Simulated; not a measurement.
KMgF$_{3}$: single-point calculation

KMgF$_{3}$ (Pm-3m, 5 atoms in the cell), computed with DFT, PBE, norm-conserving pseudopotentials, the program's default files, scalar-relativistic, no spin polarisation.

It belongs to a series of runs on one base structure; here: product, norm-conserving files.

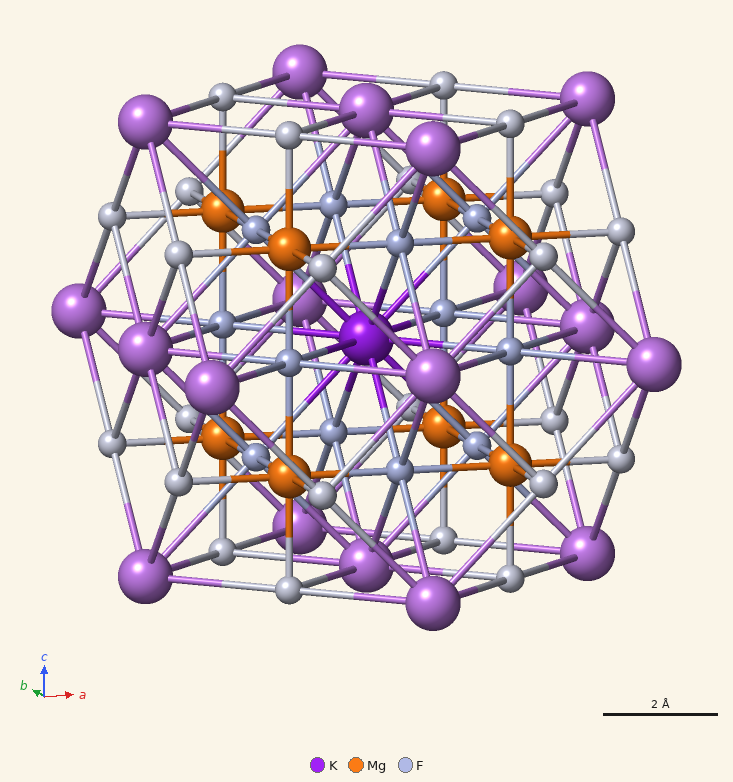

The input geometry (ball-and-stick view of the cell of the calculation, seen slightly off an axis; neighbours outside the cell are drawn fainter).

The input
```yaml
crystal:
  lattice:
    - [4.054186415, 0.0, 0.0]
    - [0.0, 4.054186415, 0.0]
    - [0.0, 0.0, 4.054186415]
  atoms:
    - { symbol: K, position: [0.5, 0.5, 0.5] }
    - { symbol: Mg, position: [0.0, 0.0, 0.0] }
    - { symbol: F, position: [0.5, 0.0, 0.0] }
    - { symbol: F, position: [0.0, 0.5, 0.0] }
    - { symbol: F, position: [0.0, 0.0, 0.5] }
kpoints:
  mp_grid: { grid: [6, 6, 6] }
scf:
  occupations: { method: fermi_dirac, width: 0.02 }
hamiltonian:
  xc: pbe
  pseudopotentials: { kind: nc }
output:
  forces: true
  stress: true
  eigenvalues: true
```

Run on 2 threads of Intel Xeon (Sapphire Rapids), 16 GiB of memory available, shared host.

Command:
```bash
dft run input.yaml --threads 2 --pin off --max-ram 5120MiB --backend cpu --events-out ev --progress --plain --runs-dir out
```

Log
```
Engine: dft, x86_64-unknown-linux-gnu
Pseudopotentials: kind: nc
Pseudopotential: K, nc, valence charge 9, recommended cutoff 850 eV (normal), K.nc.paw
Pseudopotential: Mg, nc, valence charge 10, recommended cutoff 1142.878222 eV (normal), Mg.nc.paw
Pseudopotential: F, nc, valence charge 7, recommended cutoff 1320 eV (normal), F.nc.paw
Functional definition: PBE
  parameter kappa = 0.804
  parameter beta = 0.06672455060314922
  exchange = pbe_x(kappa = kappa, mu = beta*pi^2/3)
  correlation = pbe_c(beta = beta)
Crystal: 5 atoms, lattice volume = 66.636 Å³
Basis set: ecut = 1320 eV, 7153 PW (Γ), exchange–correlation on 100×100×100 points (8 copies of the dense FFT grid, shifted against one another)
Bands: 25, of which v1, the nominal top of the filled ones, is band 20 counted from 1 (19 counted from 0)
Symmetry: 48 space group operations
Space group: Pm-3m (ITA 221), of the structure as read, at distance tolerance 4.1e-5 Å
k-points: 20 of 216
Non-local potential: K, projectors of the file, l = 0: 2, l = 1: 2, l = 2: 2
Non-local potential: Mg, projectors of the file, l = 0: 2, l = 1: 2
Non-local potential: F, projectors of the file, l = 0: 2, l = 1: 2, l = 2: 1
Initial density: superposition of atomic densities (chi_scale 0.1, normalization cell, long waves kept (reshape's long-wave potential 0.00 eV rms))
Initial wavefunctions: pseudopotential atomic-orbital guess
Functional: x = pbe(κ = 0.804, μ = 0.2195149727645171), c = pbe(β = 0.06672455060314922)
SCF iter   1: F=—  HF=-4448.463831 eV  |F-HF|=—  |Δ(HF+E_count)|=         —  Δρ=1.50e-1  dr2=1.09e1  ethr=3.10e-3  ⟨swp⟩=8.8  Hψ=3095  notcnv=0
preconditioner: auto → Resta (q_TF=auto, 2.506 Å⁻¹)  ε∞=3.6  [insulator: Δε(μ)=4.476 eV  Ē_g=15.508 eV  σ=0.020 eV  W_gap=1.00  n_scr=18 (ndim 8)  ℏωp=24.9 eV  f_vac=0.000  D(μ)=0.00/eV (n_scr^D=0)  ε∞_Penn≈3.6]
SCF iter   2: F=—  HF=-4444.802198 eV  |F-HF|=—  |Δ(HF+E_count)|=    3.66e0  Δρ=4.77e-2  dr2=1.29e0  ethr=3.10e-3  ⟨swp⟩=4.3  Hψ=1301  notcnv=0  defer=20
SCF iter   3: F=—  HF=-4444.288206 eV  |F-HF|=—  |Δ(HF+E_count)|=   5.14e-1  Δρ=1.95e-2  dr2=3.07e-1  ethr=3.10e-3  ⟨swp⟩=3.1  Hψ=897  notcnv=0
automatic band count: iteration 3 solves 24 bands in place of 25: the levels show a gap, and the empty bands left out lie too high to hold charge; the band table lists the bands solved (type scf.n_extra_bands for more)
SCF iter   4: F=—  HF=-4444.176468 eV  |F-HF|=—  |Δ(HF+E_count)|=   1.12e-1  Δρ=7.15e-3  dr2=1.85e-2  ethr=7.68e-4  ⟨swp⟩=3.9  Hψ=1084  notcnv=0
SCF iter   5: F=—  HF=-4444.178758 eV  |F-HF|=—  |Δ(HF+E_count)|=   2.29e-3  Δρ=1.64e-3  dr2=5.61e-4  ethr=4.63e-5  ⟨swp⟩=4.0  Hψ=1070  notcnv=0  defer=1
SCF iter   6: F=—  HF=-4444.178829 eV  |F-HF|=—  |Δ(HF+E_count)|=   7.11e-5  Δρ=5.03e-4  dr2=5.59e-5  ethr=1.40e-6  ⟨swp⟩=2.1  Hψ=972  notcnv=0
SCF iter   7: F=—  HF=-4444.178126 eV  |F-HF|=—  |Δ(HF+E_count)|=   7.03e-4  Δρ=8.61e-5  dr2=2.57e-6  ethr=1.40e-7  ⟨swp⟩=2.0  Hψ=824  notcnv=0
SCF iter   8: F=-4444.178126 eV  HF=-4444.178126 eV  |F-HF|=5.71e-9  |Δ(HF+E_count)|=   4.45e-7  Δρ=6.38e-6  dr2=2.47e-8  ethr=2.50e-10  ⟨swp⟩=9.6  Hψ=3352  notcnv=0
SCF 1 converged in 8 iterations: F = -4444.178126 eV  dr2 = 2.47e-8
```

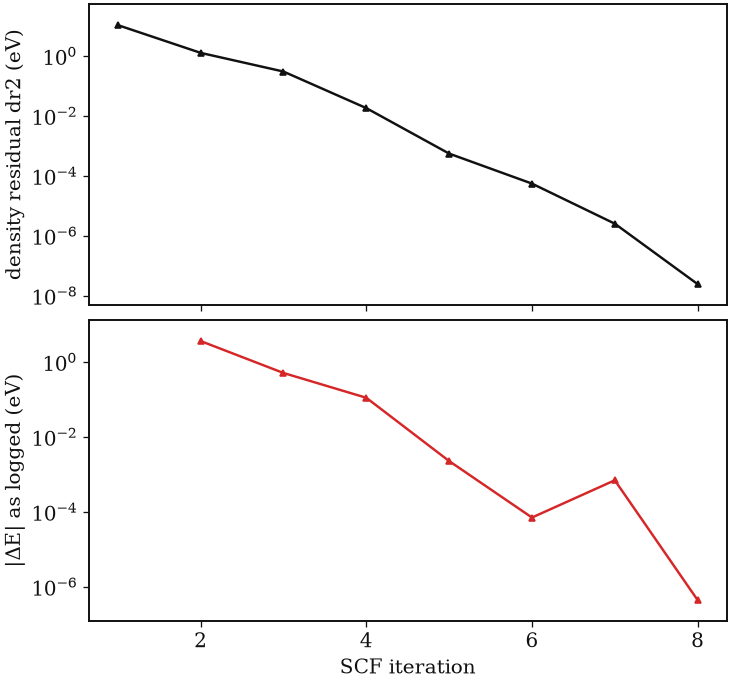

Convergence of the self-consistent field: density residual dr2 and size of the energy change against the SCF iteration. The residual falls at every step.

```
SCF converged after 8 iterations
Free energy (F): -4444.178126 eV
Harris-Foulkes:  -4444.178126 eV  (|F-HF|=5.71e-9)
Internal energy: -4444.178126 eV  (E = F + TS)
E sigma→0 (E₀):  -4444.178126 eV
Fermi energy:    5.905448 eV
--- Per-component energies (eV) ---
  E_band       = -519.384279
  E_kinetic    = 2633.370041
  E_local      = -4279.455400  (includes V_loc(G=0)·N_el)
  E_nonlocal   = -690.247523
  E_hartree    = 1387.229757
  E_xc         = -819.279165
  E_vxc        = -957.517294  (∫ρ·V_xc dr)
  E_ewald      = -2675.795836
  E_smearing   = -0.000000  (= −TS)
  E_closure    = 0.000000  (closes the sum)
  Σ components = -4444.178126   (vs F -4444.178126, Δ=0.00e0)
--- Forces (eV/Å), atoms counted from 1 ---
  atom   1  K      0.00000000     0.00000000     0.00000000
  atom   2  Mg    -0.00000000     0.00000000     0.00000000
  atom   3  F     -0.00000000    -0.00000000    -0.00000000
  atom   4  F      0.00000000     0.00000000     0.00000000
  atom   5  F      0.00000000     0.00000000     0.00000000
  max |Σ_I F_I| component: 7.48e-29 eV/Å
--- Stress (GPa, compression-positive) ---
        0.053043       0.000000       0.000000
        0.000000       0.053043       0.000000
        0.000000       0.000000       0.053043
  P = ⅓ Tr σ = 0.0530 GPa (0.530 kbar)
--- Band table (eV; the first three rows and the last of 20) ---
  k-point 0: bands = ["-68.6791", "-35.4500", "-35.4500", "-35.4500", "-23.3470", "-17.5671", "-16.9815", "-16.9815", "-6.8310", "-6.8310", "-6.8310", "0.1107", "0.1107", "0.1107", "1.8351", "1.8351", "1.8351", "2.0903", "2.0903", "2.0903", "9.3499", "12.4172", "12.4172", "14.4821"]
  k-point 1: bands = ["-68.6791", "-35.4513", "-35.4499", "-35.4499", "-23.3418", "-17.5375", "-17.0114", "-16.9798", "-6.8307", "-6.8201", "-6.8201", "0.1310", "0.1432", "0.1432", "1.7785", "1.7835", "1.7835", "1.8503", "2.0429", "2.0429", "9.8151", "12.6443", "12.6704", "14.5950"]
  k-point 2: bands = ["-68.6791", "-35.4540", "-35.4499", "-35.4499", "-23.3313", "-17.4665", "-17.0827", "-16.9763", "-6.8301", "-6.7983", "-6.7983", "0.2144", "0.2144", "0.2218", "1.3547", "1.6690", "1.6700", "1.6700", "1.9540", "1.9540", "10.9637", "12.9802", "13.1252", "14.8211"]
  k-point 19: bands = ["-68.6790", "-35.4550", "-35.4550", "-35.4550", "-23.3000", "-17.1283", "-17.1283", "-17.1283", "-6.9848", "-6.9848", "-6.9848", "-1.3035", "0.8279", "0.8279", "0.8279", "1.3389", "1.3389", "2.4109", "2.4109", "2.4109", "12.6546", "12.6546", "12.6546", "15.9831"]
```

Results in brief

| quantity | value |
| --- | --- |
| outcome | converged |
| space group (tolerance 0.01 Å) | Pm-3m (221) |
| electrons treated | 40 |
| free energy | −4444.1781 eV |
| Fermi energy | 5.905 eV |
| gap on the k-point mesh | 6.94 eV |
| pressure | 0.05 GPa |
| largest force (length of the vector) | under 0.001 eV/Å |
| wall time | 3.5 s (CPU time 6.6 s) |
| peak memory | 0.51 GiB |
